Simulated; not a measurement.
# Run report: TaH$_{2}$Cl$_{2}$O$_{2}$F, molecular dynamics (part 1 of 3)

- system: TaH$_{2}$Cl$_{2}$O$_{2}$F
- method: RHF/def2-SVP

It belongs to a series of runs on one base structure; here: dynamics from the start.

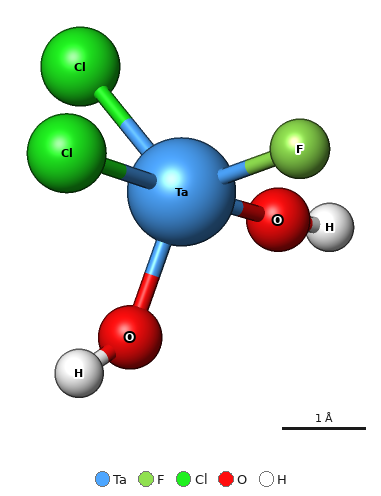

*The structure as given in the input (ball-and-stick view, seen at a tilt). Sticks mark near contacts.*

## Input
```yaml
crystal:
  periodic: [false, false, false]
  atoms:
    - { symbol: Ta, position_ang: [-0.134237, -0.049605, -0.011127] }
    - { symbol: F, position_ang: [1.726554, -0.219079, -0.049402] }
    - { symbol: Cl, position_ang: [0.089032, 0.132389, 2.369983] }
    - { symbol: O, position_ang: [-0.188582, -0.209847, -1.859241] }
    - { symbol: H, position_ang: [-0.162864, -0.22724, -2.800549] }
    - { symbol: Cl, position_ang: [-1.208487, 2.021852, -0.075797] }
    - { symbol: O, position_ang: [-1.217693, -1.550594, 0.252238] }
    - { symbol: H, position_ang: [-1.509322, -1.983676, 1.042795] }
basis:
  gaussian: { orbitals: def2-SVP }
hamiltonian:
  xc: hf
md:
  timestep: 0.25
  n_steps: 250
  ensemble: nvt_nose_hoover
  temperature: 1000.0
  initial_velocities: maxwell_boltzmann
  seed: 212537
  nose_hoover: { tau: 50.0, chain_length: 1 }
```

Run as:
```bash
dft run input.yaml --threads 2 --pin off --max-ram 3072MiB --backend cpu --events-out ev --progress --plain --runs-dir out
```

## What the program printed
```
Engine: dft, aarch64-unknown-linux-gnu
Functional definition: HF
  exchange = exact_x
  correlation = 0
1221 factors; integrals over basis functions are off by at most 5.6e-4 eV
mean field evaluation 1: about -33340.2816 eV, gradient 6.2e1 eV
mean field evaluation 2: about -33340.4484 eV, gradient 6.2e1 eV
mean field evaluation 4: about -33347.8502 eV, gradient 3.6e0 eV
mean field evaluation 8: about -33347.9174 eV, gradient 3.2e-1 eV
mean field -33347.91797326 eV, -1225.5133814865 hartree, gradient 1.1e-5 eV, S^2 0.000000; 0 other end points of the search recorded, 0 dependent functions left out
the calculation of the forces begins
reference -33347.91797326 eV, -1225.5133814865 hartree; 37, 37 occupied and 83, 83 virtual orbitals, 1221 factors
md step     0: t =     0.00 fs  T =  1000.0 K  F+E_penalty+E_count = -33347.91797326 eV  E_kin = 0.775560 eV  conserved = -33347.14241326 eV  (43 SCF iters)
these checks for a lower state are left out or cut short: starts, cluster_reference, orbital_swaps, neighbouring_geometries, increment
1221 factors; integrals over basis functions are off by at most 5.9e-4 eV
mean field evaluation 16: about -33347.6052 eV, gradient 2.9e0 eV
mean field -33347.91377858 eV, -1225.5132273350 hartree, gradient 1.7e-5 eV, S^2 0.000000; 0 other end points of the search recorded, 0 dependent functions left out
the calculation of the forces begins
reference -33347.91377858 eV, -1225.5132273350 hartree; 37, 37 occupied and 83, 83 virtual orbitals, 1221 factors
md step     1: t =     0.25 fs  T =   994.6 K  F+E_penalty+E_count = -33347.91377858 eV  E_kin = 0.771381 eV  conserved = -33347.14239796 eV  (41 SCF iters)
[... from here on the SCF iterations and repeated set-up lines of each step are left out, up to the last step ...]
md step     2: t =     0.50 fs  T =   979.0 K  F+E_penalty+E_count = -33347.90159985 eV  E_kin = 0.759301 eV  conserved = -33347.14229965 eV  (40 SCF iters)
md step     3: t =     0.75 fs  T =   955.4 K  F+E_penalty+E_count = -33347.88308332 eV  E_kin = 0.740956 eV  conserved = -33347.14212854 eV  (40 SCF iters)
md step     4: t =     1.00 fs  T =   927.2 K  F+E_penalty+E_count = -33347.86099863 eV  E_kin = 0.719092 eV  conserved = -33347.14191104 eV  (40 SCF iters)
md step     5: t =     1.25 fs  T =   898.9 K  F+E_penalty+E_count = -33347.83881549 eV  E_kin = 0.697137 eV  conserved = -33347.14168735 eV  (40 SCF iters)
md step     6: t =     1.50 fs  T =   875.0 K  F+E_penalty+E_count = -33347.82007400 eV  E_kin = 0.678588 eV  conserved = -33347.14150360 eV  (41 SCF iters)
md step     7: t =     1.75 fs  T =   859.1 K  F+E_penalty+E_count = -33347.80767160 eV  E_kin = 0.666302 eV  conserved = -33347.14139973 eV  (41 SCF iters)
md step     8: t =     2.00 fs  T =   853.4 K  F+E_penalty+E_count = -33347.80324966 eV  E_kin = 0.661900 eV  conserved = -33347.14139745 eV  (41 SCF iters)
md step     9: t =     2.25 fs  T =   858.0 K  F+E_penalty+E_count = -33347.80686045 eV  E_kin = 0.665436 eV  conserved = -33347.14149315 eV  (41 SCF iters)
md step    10: t =     2.50 fs  T =   870.9 K  F+E_penalty+E_count = -33347.81701604 eV  E_kin = 0.675451 eV  conserved = -33347.14166092 eV  (41 SCF iters)
md step    11: t =     2.75 fs  T =   888.8 K  F+E_penalty+E_count = -33347.83108610 eV  E_kin = 0.689353 eV  conserved = -33347.14186076 eV  (40 SCF iters)
md step    12: t =     3.00 fs  T =   907.8 K  F+E_penalty+E_count = -33347.84590709 eV  E_kin = 0.704019 eV  conserved = -33347.14205214 eV  (40 SCF iters)
md step    13: t =     3.25 fs  T =   923.7 K  F+E_penalty+E_count = -33347.85841137 eV  E_kin = 0.716411 eV  conserved = -33347.14220366 eV  (40 SCF iters)
md step    14: t =     3.50 fs  T =   933.6 K  F+E_penalty+E_count = -33347.86612493 eV  E_kin = 0.724074 eV  conserved = -33347.14229768 eV  (40 SCF iters)
md step    15: t =     3.75 fs  T =   935.4 K  F+E_penalty+E_count = -33347.86745998 eV  E_kin = 0.725424 eV  conserved = -33347.14232947 eV  (41 SCF iters)
md step    16: t =     4.00 fs  T =   928.2 K  F+E_penalty+E_count = -33347.86180871 eV  E_kin = 0.719847 eV  conserved = -33347.14230336 eV  (41 SCF iters)
md step    17: t =     4.25 fs  T =   912.4 K  F+E_penalty+E_count = -33347.84949164 eV  E_kin = 0.707655 eV  conserved = -33347.14222852 eV  (41 SCF iters)
md step    18: t =     4.50 fs  T =   889.6 K  F+E_penalty+E_count = -33347.83162214 eV  E_kin = 0.689951 eV  conserved = -33347.14211610 eV  (40 SCF iters)
md step    19: t =     4.75 fs  T =   861.9 K  F+E_penalty+E_count = -33347.80993095 eV  E_kin = 0.668452 eV  conserved = -33347.14197827 eV  (40 SCF iters)
md step    20: t =     5.00 fs  T =   832.0 K  F+E_penalty+E_count = -33347.78656788 eV  E_kin = 0.645296 eV  conserved = -33347.14182864 eV  (41 SCF iters)
md step    21: t =     5.25 fs  T =   803.0 K  F+E_penalty+E_count = -33347.76387817 eV  E_kin = 0.622813 eV  conserved = -33347.14168285 eV  (43 SCF iters)
md step    22: t =     5.50 fs  T =   777.9 K  F+E_penalty+E_count = -33347.74414728 eV  E_kin = 0.603271 eV  conserved = -33347.14155847 eV  (40 SCF iters)
md step    23: t =     5.75 fs  T =   758.9 K  F+E_penalty+E_count = -33347.72931933 eV  E_kin = 0.588598 eV  conserved = -33347.14147331 eV  (40 SCF iters)
md step    24: t =     6.00 fs  T =   748.0 K  F+E_penalty+E_count = -33347.72071653 eV  E_kin = 0.580101 eV  conserved = -33347.14144240 eV  (40 SCF iters)
md step    25: t =     6.25 fs  T =   745.6 K  F+E_penalty+E_count = -33347.71880677 eV  E_kin = 0.578242 eV  conserved = -33347.14147433 eV  (40 SCF iters)
md step    26: t =     6.50 fs  T =   751.1 K  F+E_penalty+E_count = -33347.72307357 eV  E_kin = 0.582504 eV  conserved = -33347.14156860 eV  (40 SCF iters)
md step    27: t =     6.75 fs  T =   762.6 K  F+E_penalty+E_count = -33347.73202944 eV  E_kin = 0.591411 eV  conserved = -33347.14171466 eV  (40 SCF iters)
md step    28: t =     7.00 fs  T =   777.1 K  F+E_penalty+E_count = -33347.74338552 eV  E_kin = 0.602695 eV  conserved = -33347.14189327 eV  (40 SCF iters)
md step    29: t =     7.25 fs  T =   791.2 K  F+E_penalty+E_count = -33347.75435723 eV  E_kin = 0.613596 eV  conserved = -33347.14207931 eV  (40 SCF iters)
md step    30: t =     7.50 fs  T =   801.0 K  F+E_penalty+E_count = -33347.76206194 eV  E_kin = 0.621258 eV  conserved = -33347.14224550 eV  (40 SCF iters)
md step    31: t =     7.75 fs  T =   803.5 K  F+E_penalty+E_count = -33347.76395260 eV  E_kin = 0.623159 eV  conserved = -33347.14236536 eV  (40 SCF iters)
md step    32: t =     8.00 fs  T =   796.2 K  F+E_penalty+E_count = -33347.75823408 eV  E_kin = 0.617526 eV  conserved = -33347.14241673 eV  (40 SCF iters)
md step    33: t =     8.25 fs  T =   778.4 K  F+E_penalty+E_count = -33347.74420811 eV  E_kin = 0.603672 eV  conserved = -33347.14238514 eV  (40 SCF iters)
md step    34: t =     8.50 fs  T =   750.7 K  F+E_penalty+E_count = -33347.72249021 eV  E_kin = 0.582214 eV  conserved = -33347.14226793 eV  (40 SCF iters)
md step    35: t =     8.75 fs  T =   715.7 K  F+E_penalty+E_count = -33347.69503606 eV  E_kin = 0.555094 eV  conserved = -33347.14207810 eV  (39 SCF iters)
md step    36: t =     9.00 fs  T =   677.4 K  F+E_penalty+E_count = -33347.66492127 eV  E_kin = 0.525356 eV  conserved = -33347.14184585 eV  (40 SCF iters)
md step    37: t =     9.25 fs  T =   640.4 K  F+E_penalty+E_count = -33347.63585629 eV  E_kin = 0.496667 eV  conserved = -33347.14161566 eV  (40 SCF iters)
md step    38: t =     9.50 fs  T =   609.4 K  F+E_penalty+E_count = -33347.61149066 eV  E_kin = 0.472626 eV  conserved = -33347.14143655 eV  (40 SCF iters)
md step    39: t =     9.75 fs  T =   588.0 K  F+E_penalty+E_count = -33347.59465383 eV  E_kin = 0.456027 eV  conserved = -33347.14134865 eV  (40 SCF iters)
md step    40: t =    10.00 fs  T =   578.0 K  F+E_penalty+E_count = -33347.58673819 eV  E_kin = 0.448244 eV  conserved = -33347.14137031 eV  (40 SCF iters)
md step    41: t =    10.25 fs  T =   578.9 K  F+E_penalty+E_count = -33347.58741536 eV  E_kin = 0.448962 eV  conserved = -33347.14149236 eV  (40 SCF iters)
md step    42: t =    10.50 fs  T =   588.4 K  F+E_penalty+E_count = -33347.59477275 eV  E_kin = 0.456303 eV  conserved = -33347.14168211 eV  (40 SCF iters)
md step    43: t =    10.75 fs  T =   602.6 K  F+E_penalty+E_count = -33347.60581078 eV  E_kin = 0.467315 eV  conserved = -33347.14189513 eV  (43 SCF iters)
md step    44: t =    11.00 fs  T =   617.2 K  F+E_penalty+E_count = -33347.61712571 eV  E_kin = 0.478637 eV  conserved = -33347.14208907 eV  (40 SCF iters)
md step    45: t =    11.25 fs  T =   628.1 K  F+E_penalty+E_count = -33347.62557174 eV  E_kin = 0.487153 eV  conserved = -33347.14223352 eV  (40 SCF iters)
md step    46: t =    11.50 fs  T =   632.4 K  F+E_penalty+E_count = -33347.62874969 eV  E_kin = 0.490477 eV  conserved = -33347.14231348 eV  (40 SCF iters)
md step    47: t =    11.75 fs  T =   628.2 K  F+E_penalty+E_count = -33347.62526351 eV  E_kin = 0.487212 eV  conserved = -33347.14232741 eV  (40 SCF iters)
md step    48: t =    12.00 fs  T =   615.0 K  F+E_penalty+E_count = -33347.61476783 eV  E_kin = 0.477002 eV  conserved = -33347.14228237 eV  (40 SCF iters)
md step    49: t =    12.25 fs  T =   593.7 K  F+E_penalty+E_count = -33347.59787286 eV  E_kin = 0.460443 eV  conserved = -33347.14218970 eV  (40 SCF iters)
md step    50: t =    12.50 fs  T =   565.9 K  F+E_penalty+E_count = -33347.57597290 eV  E_kin = 0.438912 eV  conserved = -33347.14206243 eV  (40 SCF iters)
md step    51: t =    12.75 fs  T =   534.3 K  F+E_penalty+E_count = -33347.55104110 eV  E_kin = 0.414368 eV  conserved = -33347.14191412 eV  (40 SCF iters)
md step    52: t =    13.00 fs  T =   501.7 K  F+E_penalty+E_count = -33347.52540585 eV  E_kin = 0.389122 eV  conserved = -33347.14175964 eV  (40 SCF iters)
md step    53: t =    13.25 fs  T =   471.4 K  F+E_penalty+E_count = -33347.50150458 eV  E_kin = 0.365594 eV  conserved = -33347.14161568 eV  (40 SCF iters)
md step    54: t =    13.50 fs  T =   446.2 K  F+E_penalty+E_count = -33347.48161078 eV  E_kin = 0.346042 eV  conserved = -33347.14150019 eV  (40 SCF iters)
md step    55: t =    13.75 fs  T =   428.4 K  F+E_penalty+E_count = -33347.46754498 eV  E_kin = 0.332271 eV  conserved = -33347.14143040 eV  (41 SCF iters)
md step    56: t =    14.00 fs  T =   419.5 K  F+E_penalty+E_count = -33347.46040203 eV  E_kin = 0.325366 eV  conserved = -33347.14141957 eV  (40 SCF iters)
md step    57: t =    14.25 fs  T =   419.7 K  F+E_penalty+E_count = -33347.46034497 eV  E_kin = 0.325489 eV  conserved = -33347.14147354 eV  (40 SCF iters)
md step    58: t =    14.50 fs  T =   427.8 K  F+E_penalty+E_count = -33347.46651707 eV  E_kin = 0.331793 eV  conserved = -33347.14158855 eV  (40 SCF iters)
md step    59: t =    14.75 fs  T =   441.6 K  F+E_penalty+E_count = -33347.47710602 eV  E_kin = 0.342482 eV  conserved = -33347.14175082 eV  (40 SCF iters)
md step    60: t =    15.00 fs  T =   457.8 K  F+E_penalty+E_count = -33347.48956448 eV  E_kin = 0.355033 eV  conserved = -33347.14193848 eV  (40 SCF iters)
md step    61: t =    15.25 fs  T =   472.6 K  F+E_penalty+E_count = -33347.50095876 eV  E_kin = 0.366542 eV  conserved = -33347.14212465 eV  (40 SCF iters)
md step    62: t =    15.50 fs  T =   482.4 K  F+E_penalty+E_count = -33347.50839687 eV  E_kin = 0.374142 eV  conserved = -33347.14228091 eV  (40 SCF iters)
md step    63: t =    15.75 fs  T =   484.1 K  F+E_penalty+E_count = -33347.50947930 eV  E_kin = 0.375457 eV  conserved = -33347.14238090 eV  (40 SCF iters)
md step    64: t =    16.00 fs  T =   475.8 K  F+E_penalty+E_count = -33347.50271454 eV  E_kin = 0.369008 eV  conserved = -33347.14240386 eV  (40 SCF iters)
md step    65: t =    16.25 fs  T =   457.1 K  F+E_penalty+E_count = -33347.48784048 eV  E_kin = 0.354538 eV  conserved = -33347.14233872 eV  (43 SCF iters)
md step    66: t =    16.50 fs  T =   429.6 K  F+E_penalty+E_count = -33347.46598649 eV  E_kin = 0.333166 eV  conserved = -33347.14218857 eV  (40 SCF iters)
md step    67: t =    16.75 fs  T =   396.3 K  F+E_penalty+E_count = -33347.43960883 eV  E_kin = 0.307321 eV  conserved = -33347.14197370 eV  (40 SCF iters)
md step    68: t =    17.00 fs  T =   361.6 K  F+E_penalty+E_count = -33347.41215388 eV  E_kin = 0.280408 eV  conserved = -33347.14173269 eV  (40 SCF iters)
md step    69: t =    17.25 fs  T =   330.4 K  F+E_penalty+E_count = -33347.38745390 eV  E_kin = 0.256209 eV  conserved = -33347.14151449 eV  (40 SCF iters)
md step    70: t =    17.50 fs  T =   307.0 K  F+E_penalty+E_count = -33347.36895990 eV  E_kin = 0.238131 eV  conserved = -33347.14136747 eV  (40 SCF iters)
md step    71: t =    17.75 fs  T =   294.6 K  F+E_penalty+E_count = -33347.35899392 eV  E_kin = 0.228470 eV  conserved = -33347.14132452 eV  (40 SCF iters)
md step    72: t =    18.00 fs  T =   293.9 K  F+E_penalty+E_count = -33347.35824175 eV  E_kin = 0.227915 eV  conserved = -33347.14139227 eV  (40 SCF iters)
md step    73: t =    18.25 fs  T =   303.6 K  F+E_penalty+E_count = -33347.36564650 eV  E_kin = 0.235439 eV  conserved = -33347.14154958 eV  (40 SCF iters)
md step    74: t =    18.50 fs  T =   320.6 K  F+E_penalty+E_count = -33347.37872685 eV  E_kin = 0.248610 eV  conserved = -33347.14175623 eV  (40 SCF iters)
md step    75: t =    18.75 fs  T =   340.6 K  F+E_penalty+E_count = -33347.39419448 eV  E_kin = 0.264192 eV  conserved = -33347.14196580 eV  (41 SCF iters)
md step    76: t =    19.00 fs  T =   359.5 K  F+E_penalty+E_count = -33347.40866627 eV  E_kin = 0.278841 eV  conserved = -33347.14214030 eV  (41 SCF iters)
md step    77: t =    19.25 fs  T =   373.5 K  F+E_penalty+E_count = -33347.41926872 eV  E_kin = 0.289705 eV  conserved = -33347.14225642 eV  (40 SCF iters)
md step    78: t =    19.50 fs  T =   380.1 K  F+E_penalty+E_count = -33347.42402341 eV  E_kin = 0.294806 eV  conserved = -33347.14230631 eV  (40 SCF iters)
md step    79: t =    19.75 fs  T =   378.0 K  F+E_penalty+E_count = -33347.42199587 eV  E_kin = 0.293200 eV  conserved = -33347.14229365 eV  (40 SCF iters)
md step    80: t =    20.00 fs  T =   367.4 K  F+E_penalty+E_count = -33347.41326065 eV  E_kin = 0.284941 eV  conserved = -33347.14222847 eV  (40 SCF iters)
md step    81: t =    20.25 fs  T =   349.4 K  F+E_penalty+E_count = -33347.39875837 eV  E_kin = 0.270948 eV  conserved = -33347.14212299 eV  (40 SCF iters)
md step    82: t =    20.50 fs  T =   326.0 K  F+E_penalty+E_count = -33347.38010671 eV  E_kin = 0.252818 eV  conserved = -33347.14198976 eV  (40 SCF iters)
md step    83: t =    20.75 fs  T =   299.9 K  F+E_penalty+E_count = -33347.35939720 eV  E_kin = 0.232626 eV  conserved = -33347.14184153 eV  (40 SCF iters)
md step    84: t =    21.00 fs  T =   274.3 K  F+E_penalty+E_count = -33347.33898136 eV  E_kin = 0.212705 eV  conserved = -33347.14169237 eV  (40 SCF iters)
md step    85: t =    21.25 fs  T =   252.0 K  F+E_penalty+E_count = -33347.32123544 eV  E_kin = 0.195418 eV  conserved = -33347.14155825 eV  (41 SCF iters)
md step    86: t =    21.50 fs  T =   235.8 K  F+E_penalty+E_count = -33347.30829723 eV  E_kin = 0.182889 eV  conserved = -33347.14145644 eV  (40 SCF iters)
md step    87: t =    21.75 fs  T =   227.9 K  F+E_penalty+E_count = -33347.30178693 eV  E_kin = 0.176731 eV  conserved = -33347.14140330 eV  (45 SCF iters)
md step    88: t =    22.00 fs  T =   229.2 K  F+E_penalty+E_count = -33347.30254818 eV  E_kin = 0.177787 eV  conserved = -33347.14141077 eV  (40 SCF iters)
md step    89: t =    22.25 fs  T =   239.8 K  F+E_penalty+E_count = -33347.31046218 eV  E_kin = 0.185946 eV  conserved = -33347.14148295 eV  (40 SCF iters)
md step    90: t =    22.50 fs  T =   258.0 K  F+E_penalty+E_count = -33347.32438740 eV  E_kin = 0.200084 eV  conserved = -33347.14161393 eV  (40 SCF iters)
md step    91: t =    22.75 fs  T =   281.3 K  F+E_penalty+E_count = -33347.34225740 eV  E_kin = 0.218161 eV  conserved = -33347.14178772 eV  (40 SCF iters)
md step    92: t =    23.00 fs  T =   306.2 K  F+E_penalty+E_count = -33347.36133690 eV  E_kin = 0.237470 eV  conserved = -33347.14198031 eV  (41 SCF iters)
md step    93: t =    23.25 fs  T =   328.8 K  F+E_penalty+E_count = -33347.37860398 eV  E_kin = 0.255019 eV  conserved = -33347.14216311 eV  (40 SCF iters)
md step    94: t =    23.50 fs  T =   345.5 K  F+E_penalty+E_count = -33347.39120475 eV  E_kin = 0.267979 eV  conserved = -33347.14230681 eV  (40 SCF iters)
md step    95: t =    23.75 fs  T =   353.5 K  F+E_penalty+E_count = -33347.39691809 eV  E_kin = 0.274144 eV  conserved = -33347.14238531 eV  (40 SCF iters)
md step    96: t =    24.00 fs  T =   351.2 K  F+E_penalty+E_count = -33347.39456593 eV  E_kin = 0.272340 eV  conserved = -33347.14237988 eV  (41 SCF iters)
md step    97: t =    24.25 fs  T =   338.7 K  F+E_penalty+E_count = -33347.38430172 eV  E_kin = 0.262712 eV  conserved = -33347.14228369 eV  (40 SCF iters)
md step    98: t =    24.50 fs  T =   318.2 K  F+E_penalty+E_count = -33347.36770625 eV  E_kin = 0.246818 eV  conserved = -33347.14210612 eV  (40 SCF iters)
md step    99: t =    24.75 fs  T =   293.3 K  F+E_penalty+E_count = -33347.34762689 eV  E_kin = 0.227464 eV  conserved = -33347.14187501 eV  (41 SCF iters)
md step   100: t =    25.00 fs  T =   268.5 K  F+E_penalty+E_count = -33347.32773119 eV  E_kin = 0.208271 eV  conserved = -33347.14163425 eV  (40 SCF iters)
md step   101: t =    25.25 fs  T =   248.8 K  F+E_penalty+E_count = -33347.31181812 eV  E_kin = 0.192991 eV  conserved = -33347.14143497 eV  (41 SCF iters)
md step   102: t =    25.50 fs  T =   238.2 K  F+E_penalty+E_count = -33347.30302491 eV  E_kin = 0.184726 eV  conserved = -33347.14132173 eV  (41 SCF iters)
md step   103: t =    25.75 fs  T =   238.9 K  F+E_penalty+E_count = -33347.30313990 eV  E_kin = 0.185257 eV  conserved = -33347.14131850 eV  (40 SCF iters)
md step   104: t =    26.00 fs  T =   251.0 K  F+E_penalty+E_count = -33347.31223031 eV  E_kin = 0.194677 eV  conserved = -33347.14142101 eV  (40 SCF iters)
md step   105: t =    26.25 fs  T =   272.6 K  F+E_penalty+E_count = -33347.32869935 eV  E_kin = 0.211437 eV  conserved = -33347.14159940 eV  (40 SCF iters)
md step   106: t =    26.50 fs  T =   300.1 K  F+E_penalty+E_count = -33347.34973550 eV  E_kin = 0.232784 eV  conserved = -33347.14180958 eV  (40 SCF iters)
md step   107: t =    26.75 fs  T =   329.3 K  F+E_penalty+E_count = -33347.37198643 eV  E_kin = 0.255418 eV  conserved = -33347.14200765 eV  (40 SCF iters)
md step   108: t =    27.00 fs  T =   356.1 K  F+E_penalty+E_count = -33347.39224195 eV  E_kin = 0.276162 eV  conserved = -33347.14216107 eV  (40 SCF iters)
md step   109: t =    27.25 fs  T =   377.1 K  F+E_penalty+E_count = -33347.40795538 eV  E_kin = 0.292479 eV  conserved = -33347.14225310 eV  (40 SCF iters)
md step   110: t =    27.50 fs  T =   390.4 K  F+E_penalty+E_count = -33347.41752836 eV  E_kin = 0.302761 eV  conserved = -33347.14228125 eV  (45 SCF iters)
md step   111: t =    27.75 fs  T =   395.1 K  F+E_penalty+E_count = -33347.42037617 eV  E_kin = 0.306402 eV  conserved = -33347.14225230 eV  (40 SCF iters)
md step   112: t =    28.00 fs  T =   391.6 K  F+E_penalty+E_count = -33347.41684243 eV  E_kin = 0.303718 eV  conserved = -33347.14217716 eV  (40 SCF iters)
md step   113: t =    28.25 fs  T =   381.4 K  F+E_penalty+E_count = -33347.40803906 eV  E_kin = 0.295795 eV  conserved = -33347.14206743 eV  (40 SCF iters)
md step   114: t =    28.50 fs  T =   366.6 K  F+E_penalty+E_count = -33347.39566437 eV  E_kin = 0.284307 eV  conserved = -33347.14193430 eV  (40 SCF iters)
md step   115: t =    28.75 fs  T =   349.9 K  F+E_penalty+E_count = -33347.38181873 eV  E_kin = 0.271338 eV  conserved = -33347.14178918 eV  (40 SCF iters)
md step   116: t =    29.00 fs  T =   334.2 K  F+E_penalty+E_count = -33347.36881142 eV  E_kin = 0.259181 eV  conserved = -33347.14164512 eV  (41 SCF iters)
md step   117: t =    29.25 fs  T =   322.5 K  F+E_penalty+E_count = -33347.35894126 eV  E_kin = 0.250126 eV  conserved = -33347.14151752 eV  (41 SCF iters)
md step   118: t =    29.50 fs  T =   317.4 K  F+E_penalty+E_count = -33347.35424243 eV  E_kin = 0.246199 eV  conserved = -33347.14142339 eV  (41 SCF iters)
md step   119: t =    29.75 fs  T =   320.9 K  F+E_penalty+E_count = -33347.35620943 eV  E_kin = 0.248895 eV  conserved = -33347.14137933 eV  (41 SCF iters)
md step   120: t =    30.00 fs  T =   333.8 K  F+E_penalty+E_count = -33347.36553937 eV  E_kin = 0.258918 eV  conserved = -33347.14139704 eV  (40 SCF iters)
md step   121: t =    30.25 fs  T =   355.9 K  F+E_penalty+E_count = -33347.38195080 eV  E_kin = 0.276004 eV  conserved = -33347.14147960 eV  (40 SCF iters)
md step   122: t =    30.50 fs  T =   385.4 K  F+E_penalty+E_count = -33347.40413497 eV  E_kin = 0.298872 eV  conserved = -33347.14162011 eV  (41 SCF iters)
```

Time and hardware: the run behind this (8 atoms in its input) took 8.8 min of wall time on 2 threads of Arm Neoverse V1, with a peak memory of 0.28 GiB. The host was shared with other jobs. The program was a development build.
